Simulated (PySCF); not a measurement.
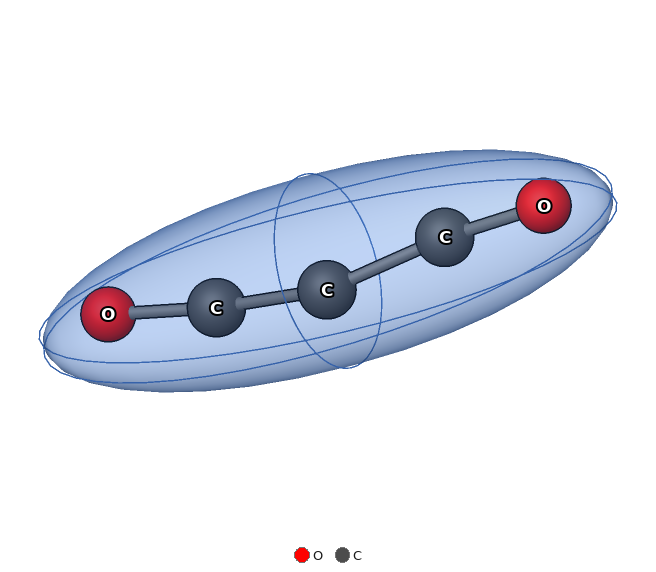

The ellipsoid shows the static dipole polarisability: its half-axes are proportional to the principal values. Geometry: a frame of a GFN2-xTB molecular-dynamics simulation, not a minimum. Level of theory: PBE0/def2-SVPD (PySCF 2.14.0).

Question: How large and how anisotropic is the polarisability?

Answer: Principal values 24.7, 25.4, 85.6 bohr³; mean 45.2 bohr³ (6.70 Å³); anisotropy 60.6 bohr³, so the longest axis is 3.47 times the shortest.

Run time: the TDDFT PBE0/def2-SVPD run behind this (5 atoms in its input) needed 5 s (wall time) on one thread of Arm Neoverse V1, with a peak memory of 0.43 GiB. The host was shared, so the time is rough.
